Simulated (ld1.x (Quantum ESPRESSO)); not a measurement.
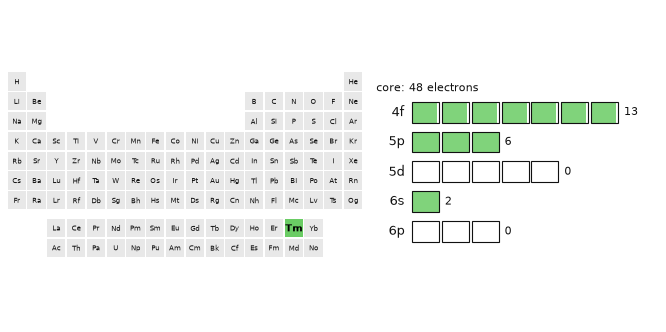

Left, the place of thulium in the periodic table; right, the valence shells of the reference configuration: a box for each of the 2l + 1 orbitals, shaded by the share of the shell that is filled, with the electron count at the right.

**Tm: pseudopotential generation (part 1 of 2)**

System: thulium (Tm, Z = 69), core [Kr] 4d10 5s2, reference valence 4f13 5p6 5d0 6s2 6p0, valence charge 21.
Method: TM potential, PBE, scalar-relativistic, made with ld1.x (Quantum ESPRESSO) 7.5.

### The input
```
 &input
   title='Tm', zed=69., rel=1, dft='PBE', iswitch=3,
   config='[Xe] 4f13 5d0 6s2 6p0',
   nld=4, rlderiv=3.25, eminld=-4.0, emaxld=5.0, deld=0.02
 /
 &inputp
   pseudotype=2, tm=.true., lloc=2,
   nlcc=.false.,
   file_pseudopw='Tm.UPF', file_wfcaegen='ae.wfc', file_wfcncgen='nc.wfc', file_beta='beta', file_chi='chi'
 /
4
6S  1  0   2.00   0.00  2.65  2.65  0.0
5P  2  1   6.00   0.00  2.45  2.45  0.0
4F  4  3  13.00   0.00  0.60  0.60  0.0
5D  3  2   0.00   0.00  3.00  3.00  0.0
 &test
   configts(1)='4f13 5p6 5d0 6s2 6p0'
 /
```

### Input of the test run
```
 &input
   title='Tm', zed=69., rel=1, dft='PBE', iswitch=2,
   config='[Xe] 4f13 5d0 6s2 6p0'
 /
 &test
   file_pseudo='Tm.UPF', nconf=8,
   configts(1)='4f13 5p6 5d0 6s2 6p0',
   configts(2)='4f13 5p6 5d0 6s1 6p0',
   configts(3)='4f13 5p6 5d0 6s0 6p0',
   configts(4)='4f12 5p6 5d0 6s0 6p0',
   configts(5)='4f13 5p6 5d0.5 6s1.5 6p0',
   configts(6)='4f13 5p6 5d0 6s0 6p2',
   configts(7)='4f13 5p6 5d0 6s1 6p1',
   configts(8)='4f12 5p6 5d1 6s2 6p0'
 /
```

Hardware: 1 CPU thread, shared host.

Run as:
```bash
ld1.x < Tm.in > Tm.out
```

### Output
```
     Program LD1 v.7.5
     --------------------------- All-electron run ----------------------------

     Tm
     scalar relativistic calculation

     atomic number is 69.00
     dft =PBE   lsd =0 sic =0 latt =0  beta=0.20 tr2=1.0E-14
     Exchange-correlation= PBE
                           (   1   4   3   4   0   0   0)
     mesh =1269 r(mesh) = 101.07810 a.u. xmin = -7.00 dx = 0.01250
     1 Ry =  13.60569312 eV, c = 137.03599908

     n l     nl                  e(Ry)          e(Ha)          e(eV)
     1 0     1S 1( 2.00)     -4357.8710     -2178.9355    -59291.8555
     2 0     2S 1( 2.00)      -735.2324      -367.6162    -10003.3462
     2 1     2P 1( 6.00)      -649.0993      -324.5496     -8831.4458
     3 0     3S 1( 2.00)      -165.2394       -82.6197     -2248.1968
     3 1     3P 1( 6.00)      -139.1623       -69.5812     -1893.3997
     4 0     4S 1( 2.00)       -32.5497       -16.2749      -442.8614
     4 1     4P 1( 6.00)       -23.9831       -11.9915      -326.3060
     3 2     3D 1(10.00)      -106.9927       -53.4964     -1455.7104
     5 0     5S 1( 2.00)        -3.9229        -1.9615       -53.3744
     5 1     5P 1( 6.00)        -1.9771        -0.9886       -26.9003
     4 2     4D 1(10.00)       -12.6128        -6.3064      -171.6056
     4 3     4F 1(13.00)        -0.2272        -0.1136        -3.0906
     5 2     5D 1( 0.00)        -0.0579        -0.0290        -0.7884
     6 0     6S 1( 2.00)        -0.2847        -0.1424        -3.8741
     6 1     6P 1( 0.00)        -0.0823        -0.0411        -1.1196

     final scf error:  8.8E-15 reached in  29 iterations

     Etot =  -27134.947358 Ry,  -13567.473679 Ha, -369189.766667 eV

     Ekin =   29498.065845 Ry,   14749.032923 Ha,  401341.631609 eV
     Encl =  -66698.679213 Ry,  -33349.339606 Ha, -907481.761078 eV
     Eh   =   10635.946522 Ry,    5317.973261 Ha,  144709.424448 eV
     Exc  =    -570.280512 Ry,    -285.140256 Ha,   -7759.061647 eV

     normalization and overlap integrals

     s(1S/1S) =  1.000000  <r> =   0.0200  <r2> =    0.0005  r(max) =   0.0126
     s(2S/2S) =  1.000000  <r> =   0.0849  <r2> =    0.0085  r(max) =   0.0718
     s(2P/2P) =  1.000000  <r> =   0.0754  <r2> =    0.0069  r(max) =   0.0588
     s(3S/3S) =  1.000000  <r> =   0.2209  <r2> =    0.0558  r(max) =   0.2026
     s(3P/3P) =  1.000000  <r> =   0.2203  <r2> =    0.0562  r(max) =   0.2001
     s(4S/4S) =  1.000000  <r> =   0.4978  <r2> =    0.2798  r(max) =   0.4623
     s(4P/4P) =  1.000000  <r> =   0.5284  <r2> =    0.3178  r(max) =   0.4860
     s(3D/3D) =  1.000000  <r> =   0.1999  <r2> =    0.0469  r(max) =   0.1638
     s(5S/5S) =  1.000000  <r> =   1.2303  <r2> =    1.7071  r(max) =   1.0952
     s(5P/5P) =  1.000000  <r> =   1.4735  <r2> =    2.4818  r(max) =   1.2566
     s(4D/4D) =  1.000000  <r> =   0.5716  <r2> =    0.3795  r(max) =   0.4983
     s(4F/4F) =  1.000001  <r> =   0.8112  <r2> =    0.9293  r(max) =   0.4983
     s(5D/5D) =  1.000000  <r> =   3.7898  <r2> =   19.1453  r(max) =   2.1242
     s(6S/6S) =  1.000000  <r> =   3.9716  <r2> =   18.0393  r(max) =   3.3314
     s(6P/6P) =  1.000000  <r> =   5.8760  <r2> =   40.1292  r(max) =   4.6688

     ------------------------ End of All-electron run ------------------------

     --------------------- Generating NC pseudopotential ---------------------

      Generating local pot.: lloc=2, matching radius rcloc =   3.0000

      Wfc   6S  rcut= 2.627  Using Troullier-Martins method

      Wfc   5P  rcut= 2.437  Using Troullier-Martins method

      Wfc   4F  rcut= 0.601  Using Troullier-Martins method

     ------------------- End of pseudopotential generation -------------------

     --------------------------- All-electron run ----------------------------

     Tm
     scalar relativistic calculation

     atomic number is 69.00
     dft =PBE   lsd =0 sic =0 latt =0  beta=0.20 tr2=1.0E-14
     Exchange-correlation= PBE
                           (   1   4   3   4   0   0   0)
     mesh =1269 r(mesh) = 101.07810 a.u. xmin = -7.00 dx = 0.01250
     1 Ry =  13.60569312 eV, c = 137.03599908

     n l     nl                  e(Ry)          e(Ha)          e(eV)
     1 0     1S 1( 2.00)     -4357.8710     -2178.9355    -59291.8555
     2 0     2S 1( 2.00)      -735.2324      -367.6162    -10003.3462
     2 1     2P 1( 6.00)      -649.0993      -324.5496     -8831.4458
     3 0     3S 1( 2.00)      -165.2394       -82.6197     -2248.1968
     3 1     3P 1( 6.00)      -139.1623       -69.5812     -1893.3997
     4 0     4S 1( 2.00)       -32.5497       -16.2749      -442.8614
     4 1     4P 1( 6.00)       -23.9831       -11.9915      -326.3060
     3 2     3D 1(10.00)      -106.9927       -53.4964     -1455.7104
     5 0     5S 1( 2.00)        -3.9229        -1.9615       -53.3744
     5 1     5P 1( 6.00)        -1.9771        -0.9886       -26.9003
     4 2     4D 1(10.00)       -12.6128        -6.3064      -171.6056
     4 3     4F 1(13.00)        -0.2272        -0.1136        -3.0906
     5 2     5D 1( 0.00)        -0.0579        -0.0290        -0.7884
     6 0     6S 1( 2.00)        -0.2847        -0.1424        -3.8741
     6 1     6P 1( 0.00)        -0.0823        -0.0411        -1.1196

     final scf error:  8.8E-15 reached in  29 iterations

     Etot =  -27134.947358 Ry,  -13567.473679 Ha, -369189.766667 eV

     Ekin =   29498.065845 Ry,   14749.032923 Ha,  401341.631609 eV
     Encl =  -66698.679213 Ry,  -33349.339606 Ha, -907481.761078 eV
     Eh   =   10635.946522 Ry,    5317.973261 Ha,  144709.424448 eV
     Exc  =    -570.280512 Ry,    -285.140256 Ha,   -7759.061647 eV

     normalization and overlap integrals

     s(1S/1S) =  1.000000  <r> =   0.0200  <r2> =    0.0005  r(max) =   0.0126
     s(2S/2S) =  1.000000  <r> =   0.0849  <r2> =    0.0085  r(max) =   0.0718
     s(2P/2P) =  1.000000  <r> =   0.0754  <r2> =    0.0069  r(max) =   0.0588
     s(3S/3S) =  1.000000  <r> =   0.2209  <r2> =    0.0558  r(max) =   0.2026
     s(3P/3P) =  1.000000  <r> =   0.2203  <r2> =    0.0562  r(max) =   0.2001
     s(4S/4S) =  1.000000  <r> =   0.4978  <r2> =    0.2798  r(max) =   0.4623
     s(4P/4P) =  1.000000  <r> =   0.5284  <r2> =    0.3178  r(max) =   0.4860
     s(3D/3D) =  1.000000  <r> =   0.1999  <r2> =    0.0469  r(max) =   0.1638
     s(5S/5S) =  1.000000  <r> =   1.2303  <r2> =    1.7071  r(max) =   1.0952
     s(5P/5P) =  1.000000  <r> =   1.4735  <r2> =    2.4818  r(max) =   1.2566
     s(4D/4D) =  1.000000  <r> =   0.5716  <r2> =    0.3795  r(max) =   0.4983
     s(4F/4F) =  1.000001  <r> =   0.8112  <r2> =    0.9293  r(max) =   0.4983
     s(5D/5D) =  1.000000  <r> =   3.7898  <r2> =   19.1453  r(max) =   2.1242
     s(6S/6S) =  1.000000  <r> =   3.9716  <r2> =   18.0393  r(max) =   3.3314
     s(6P/6P) =  1.000000  <r> =   5.8760  <r2> =   40.1292  r(max) =   4.6688

     ------------------------ End of All-electron run ------------------------

     Computing logarithmic derivative in   3.26958
     Computing logarithmic derivative in   3.26958
     Computing the partial wave expansion
     R is outside the sphere for l=    0 j= 0.00
     R is outside the sphere for l=    1 j= 0.00
       no projector for channel:   2
     R is outside the sphere for l=    3 j= 0.00

     ---------------------- Testing the pseudopotential ----------------------

     Tm
     scalar relativistic calculation

     atomic number is 69.00   valence charge is 21.00
     dft =PBE   lsd =0 sic =0 latt =0  beta=0.20 tr2=1.0E-14
     mesh =1269 r(mesh) = 101.07810 xmin = -7.00 dx = 0.01250

     n l     nl             e AE (Ry)        e PS (Ry)    De AE-PS (Ry)
     4 3     4F   1(13.00)       -0.22716       -0.22542       -0.00174
     2 1     5P   1( 6.00)       -1.97713       -1.97713       -0.00000
     3 2     5D   1( 0.00)       -0.05795       -0.05795        0.00000
     1 0     6S   1( 2.00)       -0.28474       -0.28474       -0.00000
     3 1     6P   1( 0.00)       -0.08229       -0.08351        0.00123

     eps = 8.3E-15  iter =103

     Etot =  -27134.947358 Ry,  -13567.473679 Ha, -369189.766667 eV
     Etotps =  -363.106932 Ry,    -181.553466 Ha,   -4940.321484 eV

     Ekin =     632.944513 Ry,     316.472257 Ha,    8611.648813 eV
     Encl =    -779.559941 Ry,    -389.779971 Ha,  -10606.453332 eV
     Ehrt =     358.893744 Ry,     179.446872 Ha,    4882.998147 eV
     Ecxc =     -36.635190 Ry,     -18.317595 Ha,    -498.447156 eV
     Epseu=    -538.750058 Ry,    -269.375029 Ha,   -7330.067957 eV

     ---------------------- End of pseudopotential test ----------------------
```

### Output of the test run (extracts)
```
     ---------------------- Testing the pseudopotential ----------------------

     Tm
     scalar relativistic calculation

     atomic number is 69.00   valence charge is 21.00
     dft =PBE   lsd =0 sic =0 latt =0  beta=0.20 tr2=1.0E-14
     mesh =1269 r(mesh) = 101.07810 xmin = -7.00 dx = 0.01250

     n l     nl             e AE (Ry)        e PS (Ry)    De AE-PS (Ry)
     4 3     4F   1(13.00)       -0.22716       -0.22542       -0.00174
     2 1     5P   1( 6.00)       -1.97713       -1.97713       -0.00000
     3 2     5D   1( 0.00)       -0.05795       -0.05795        0.00000
     1 0     6S   1( 2.00)       -0.28474       -0.28474       -0.00000
     3 1     6P   1( 0.00)       -0.08229       -0.08351        0.00123

     eps = 7.1E-14  iter =201

     Etot =  -27134.947358 Ry,  -13567.473679 Ha, -369189.766667 eV
     Etotps =  -363.106932 Ry,    -181.553466 Ha,   -4940.321484 eV

     Ekin =     632.944513 Ry,     316.472257 Ha,    8611.648813 eV
     Encl =    -779.559941 Ry,    -389.779971 Ha,  -10606.453331 eV
     Ehrt =     358.893744 Ry,     179.446872 Ha,    4882.998147 eV
     Ecxc =     -36.635190 Ry,     -18.317595 Ha,    -498.447156 eV
     Epseu=    -538.750058 Ry,    -269.375029 Ha,   -7330.067956 eV

     ---------------------- End of pseudopotential test ----------------------

     ---------------------- Testing the pseudopotential ----------------------

     Tm
     scalar relativistic calculation

     atomic number is 69.00   valence charge is 21.00
     dft =PBE   lsd =0 sic =0 latt =0  beta=0.20 tr2=1.0E-14
     mesh =1269 r(mesh) = 101.07810 xmin = -7.00 dx = 0.01250

     n l     nl             e AE (Ry)        e PS (Ry)    De AE-PS (Ry)
     4 3     4F   1(13.00)       -0.71642       -0.71015       -0.00627  !
     2 1     5P   1( 6.00)       -2.47088       -2.46942       -0.00146
     3 2     5D   1( 0.00)       -0.48238       -0.48204       -0.00034
     1 0     6S   1( 1.00)       -0.67366       -0.67347       -0.00018
     3 1     6P   1( 0.00)       -0.40459       -0.40733        0.00274

     eps = 8.3E-12  iter =201

     Etot =  -27134.472786 Ry,  -13567.236393 Ha, -369183.309784 eV
     Etotps =  -362.632234 Ry,    -181.316117 Ha,   -4933.862894 eV
     dEtot_ae =       0.474572 Ry
     dEtot_ps =       0.474698 Ry,   Delta E=      -0.000125 Ry

     Ekin =     633.511420 Ry,     316.755710 Ha,    8619.361976 eV
     Encl =    -769.310357 Ry,    -384.655179 Ha,  -10467.000637 eV
     Ehrt =     348.971097 Ry,     174.485548 Ha,    4747.993652 eV
     Ecxc =     -36.350327 Ry,     -18.175164 Ha,    -494.571395 eV
     Epseu=    -539.454067 Ry,    -269.727034 Ha,   -7339.646490 eV

     ---------------------- End of pseudopotential test ----------------------

     ---------------------- Testing the pseudopotential ----------------------

     Tm
     scalar relativistic calculation

     atomic number is 69.00   valence charge is 21.00
     dft =PBE   lsd =0 sic =0 latt =0  beta=0.20 tr2=1.0E-14
     mesh =1269 r(mesh) = 101.07810 xmin = -7.00 dx = 0.01250

     n l     nl             e AE (Ry)        e PS (Ry)    De AE-PS (Ry)
     4 3     4F   1(13.00)       -1.29020       -1.27279       -0.01741  !
     2 1     5P   1( 6.00)       -3.04736       -3.04122       -0.00614  !
     3 2     5D   1( 0.00)       -0.98717       -0.98473       -0.00245
     1 0     6S   1( 0.00)       -1.10751       -1.10629       -0.00122
     3 1     6P   1( 0.00)       -0.76244       -0.76792        0.00548  !

     eps = 2.9E-15  iter =  9

     Etot =  -27133.583487 Ry,  -13566.791744 Ha, -369171.210254 eV
     Etotps =  -361.743356 Ry,    -180.871678 Ha,   -4921.769096 eV
     dEtot_ae =       1.363871 Ry
     dEtot_ps =       1.363575 Ry,   Delta E=       0.000296 Ry

     Ekin =     634.163876 Ry,     317.081938 Ha,    8628.239088 eV
     Encl =    -757.371253 Ry,    -378.685627 Ha,  -10304.560851 eV
     Ehrt =     337.931066 Ry,     168.965533 Ha,    4597.786380 eV
     Ecxc =     -36.061495 Ry,     -18.030748 Ha,    -490.641641 eV
     Epseu=    -540.405550 Ry,    -270.202775 Ha,   -7352.592072 eV

     ---------------------- End of pseudopotential test ----------------------

     ---------------------- Testing the pseudopotential ----------------------

     Tm
     scalar relativistic calculation

     atomic number is 69.00   valence charge is 21.00
     dft =PBE   lsd =0 sic =0 latt =0  beta=0.20 tr2=1.0E-14
     mesh =1269 r(mesh) = 101.07810 xmin = -7.00 dx = 0.01250

     n l     nl             e AE (Ry)        e PS (Ry)    De AE-PS (Ry)
     4 3     4F   1(12.00)       -2.62687       -2.64194        0.01507  !
     2 1     5P   1( 6.00)       -4.13349       -4.12817       -0.00532  !
     3 2     5D   1( 0.00)       -1.83937       -1.81980       -0.01956  !
     1 0     6S   1( 0.00)       -1.76110       -2.07982        0.31872  !
     3 1     6P   1( 0.00)       -1.31400       -1.33250        0.01850  !

     eps = 8.7E-15  iter = 15

     Etot =  -27131.641578 Ry,  -13565.820789 Ha, -369144.789227 eV
     Etotps =  -359.808053 Ry,    -179.904027 Ha,   -4895.437954 eV
     dEtot_ae =       3.305781 Ry
     dEtot_ps =       3.298879 Ry,   Delta E=       0.006902 Ry

     Ekin =     615.892372 Ry,     307.946186 Ha,    8379.642606 eV
     Encl =    -729.767509 Ry,    -364.883754 Ha,   -9928.992774 eV
     Ehrt =     313.881227 Ry,     156.940614 Ha,    4270.571658 eV
     Ecxc =     -34.658040 Ry,     -17.329020 Ha,    -471.546656 eV
     Epseu=    -525.156104 Ry,    -262.578052 Ha,   -7145.112788 eV

     ---------------------- End of pseudopotential test ----------------------

     ---------------------- Testing the pseudopotential ----------------------

     Tm
     scalar relativistic calculation

     atomic number is 69.00   valence charge is 21.00
     dft =PBE   lsd =0 sic =0 latt =0  beta=0.20 tr2=1.0E-14
     mesh =1269 r(mesh) = 101.07810 xmin = -7.00 dx = 0.01250

     n l     nl             e AE (Ry)        e PS (Ry)    De AE-PS (Ry)
     4 3     4F   1(13.00)       -0.21033       -0.20740       -0.00293
     2 1     5P   1( 6.00)       -1.95963       -1.95863       -0.00100
     3 2     5D   1( 0.50)       -0.05430       -0.05429       -0.00001
     1 0     6S   1( 1.50)       -0.28268       -0.28277        0.00010
     3 1     6P   1( 0.00)       -0.08541       -0.08647        0.00106

     eps = 9.2E-15  iter =159

     Etot =  -27134.833619 Ry,  -13567.416809 Ha, -369188.219163 eV
     Etotps =  -362.993056 Ry,    -181.496528 Ha,   -4938.772131 eV
     dEtot_ae =       0.113739 Ry
     dEtot_ps =       0.113875 Ry,   Delta E=      -0.000136 Ry

     Ekin =     633.003670 Ry,     316.501835 Ha,    8612.453682 eV
     Encl =    -780.026098 Ry,    -390.013049 Ha,  -10612.795718 eV
     Ehrt =     359.250501 Ry,     179.625250 Ha,    4887.852069 eV
     Ecxc =     -36.657569 Ry,     -18.328784 Ha,    -498.751631 eV
     Epseu=    -538.563561 Ry,    -269.281780 Ha,   -7327.530533 eV

     ---------------------- End of pseudopotential test ----------------------

     ---------------------- Testing the pseudopotential ----------------------

     Tm
     scalar relativistic calculation

     atomic number is 69.00   valence charge is 21.00
     dft =PBE   lsd =0 sic =0 latt =0  beta=0.20 tr2=1.0E-14
     mesh =1269 r(mesh) = 101.07810 xmin = -7.00 dx = 0.01250

     n l     nl             e AE (Ry)        e PS (Ry)    De AE-PS (Ry)
     4 3     4F   1(13.00)       -0.44379       -0.42172       -0.02207  !
     2 1     5P   1( 6.00)       -2.19940       -2.18790       -0.01150  !
     3 2     5D   1( 0.00)       -0.20749       -0.20285       -0.00463
     1 0     6S   1( 0.00)       -0.40232       -0.39978       -0.00254
     3 1     6P   1( 2.00)       -0.17156       -0.17149       -0.00007

     eps = 1.3E-15  iter = 17

     Etot =  -27134.513420 Ry,  -13567.256710 Ha, -369183.862640 eV
     Etotps =  -362.676398 Ry,    -181.338199 Ha,   -4934.463778 eV
     dEtot_ae =       0.433938 Ry
     dEtot_ps =       0.430533 Ry,   Delta E=       0.003405 Ry

     Ekin =     633.614177 Ry,     316.807088 Ha,    8620.760047 eV
     Encl =    -775.336766 Ry,    -387.668383 Ha,  -10548.994103 eV
     Ehrt =     354.835045 Ry,     177.417523 Ha,    4827.776736 eV
     Ecxc =     -36.513435 Ry,     -18.256717 Ha,    -496.790589 eV
     Epseu=    -539.275420 Ry,    -269.637710 Ha,   -7337.215870 eV

     ---------------------- End of pseudopotential test ----------------------

     ---------------------- Testing the pseudopotential ----------------------

     Tm
     scalar relativistic calculation

     atomic number is 69.00   valence charge is 21.00
     dft =PBE   lsd =0 sic =0 latt =0  beta=0.20 tr2=1.0E-14
     mesh =1269 r(mesh) = 101.07810 xmin = -7.00 dx = 0.01250

     n l     nl             e AE (Ry)        e PS (Ry)    De AE-PS (Ry)
     4 3     4F   1(13.00)       -0.34072       -0.32995       -0.01078  !
     2 1     5P   1( 6.00)       -2.09388       -2.08871       -0.00517  !
     3 2     5D   1( 0.00)       -0.13641       -0.13436       -0.00205
     1 0     6S   1( 1.00)       -0.34910       -0.34783       -0.00127
     3 1     6P   1( 1.00)       -0.13167       -0.13217        0.00049

     eps = 3.1E-12  iter =201

     Etot =  -27134.737379 Ry,  -13567.368690 Ha, -369186.909757 eV
     Etotps =  -362.898369 Ry,    -181.449185 Ha,   -4937.483844 eV
     dEtot_ae =       0.209979 Ry
     dEtot_ps =       0.208563 Ry,   Delta E=       0.001416 Ry

     Ekin =     633.301171 Ry,     316.650585 Ha,    8616.501384 eV
     Encl =    -777.317469 Ry,    -388.658735 Ha,  -10575.942947 eV
     Ehrt =     356.722059 Ry,     178.361029 Ha,    4853.450862 eV
     Ecxc =     -36.559582 Ry,     -18.279791 Ha,    -497.418447 eV
     Epseu=    -539.044548 Ry,    -269.522274 Ha,   -7334.074696 eV

     ---------------------- End of pseudopotential test ----------------------

     ---------------------- Testing the pseudopotential ----------------------

     Tm
     scalar relativistic calculation

     atomic number is 69.00   valence charge is 21.00
     dft =PBE   lsd =0 sic =0 latt =0  beta=0.20 tr2=1.0E-14
     mesh =1269 r(mesh) = 101.07810 xmin = -7.00 dx = 0.01250

     n l     nl             e AE (Ry)        e PS (Ry)    De AE-PS (Ry)
     4 3     4F   1(12.00)       -0.70309       -0.76202        0.05892  !
     2 1     5P   1( 6.00)       -2.23339       -2.25264        0.01925  !
     3 2     5D   1( 1.00)       -0.14497       -0.14706        0.00209
     1 0     6S   1( 2.00)       -0.33014       -0.32713       -0.00301
     3 1     6P   1( 0.00)       -0.09821       -0.10485        0.00664  !

     eps = 8.7E-08  iter =201

     Etot =  -27134.584776 Ry,  -13567.292388 Ha, -369184.833484 eV
     Etotps =  -362.723328 Ry,    -181.361664 Ha,   -4935.102295 eV
     dEtot_ae =       0.362582 Ry
     dEtot_ps =       0.383603 Ry,   Delta E=      -0.021021 Ry

     Ekin =     615.962779 Ry,     307.981390 Ha,    8380.600547 eV
     Encl =    -769.724099 Ry,    -384.862049 Ha,  -10472.629877 eV
     Ehrt =     350.174350 Ry,     175.087175 Ha,    4764.364744 eV
     Ecxc =     -35.867674 Ry,     -17.933837 Ha,    -488.004563 eV
     Epseu=    -523.268685 Ry,    -261.634342 Ha,   -7119.433146 eV

     ---------------------- End of pseudopotential test ----------------------
```

(Continued in part 2.) Outcome of the run: generated, with a ghost state; the Bessel test doesn't meet the 4f level.

Time and hardware: the run behind this took 4.3 s of wall time on one thread (processor not recorded).
